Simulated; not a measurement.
# Au/GaN/Au, plane by plane

A film of GaN between Au on both sides, with empty space beyond the electrodes. The atoms were relaxed with PBE.

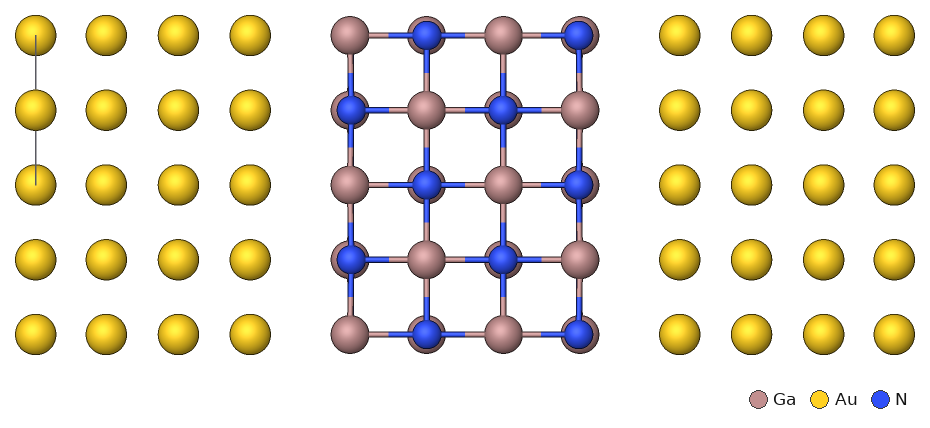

GaN has the rock-salt structure here. Left to right the picture shows four planes of Au, four planes that hold Ga and N, and four planes of Au. From its first to its last plane the GaN film measures 6.44 Å. On both sides the electrode's nearest plane stands 2.83 Å away. To share one net in the plane, the materials are stretched (+) or compressed (−) along the interface: Au by +1.3 % and GaN by −1.3 %.

```
plane         atoms  distance to the next (Å)
    1          2 Au                      1.99
    2          2 Au                      2.03
    3          2 Au                      2.02
    4          2 Au                      2.83
    5  2 N and 2 Ga                      2.14
    6  2 N and 2 Ga                      2.16
    7  2 N and 2 Ga                      2.14
    8  2 N and 2 Ga                      2.83
    9          2 Au                      2.02
   10          2 Au                      2.03
   11          2 Au                      1.99
   12          2 Au
```

Run time: 4.4 s on 1 × NVIDIA GB200 with 8 threads of Arm Neoverse V2, shared host (relaxation of atoms, PBE, GaAu2N, 32 atoms, k-mesh 6×6×1, cutoff 420 eV).
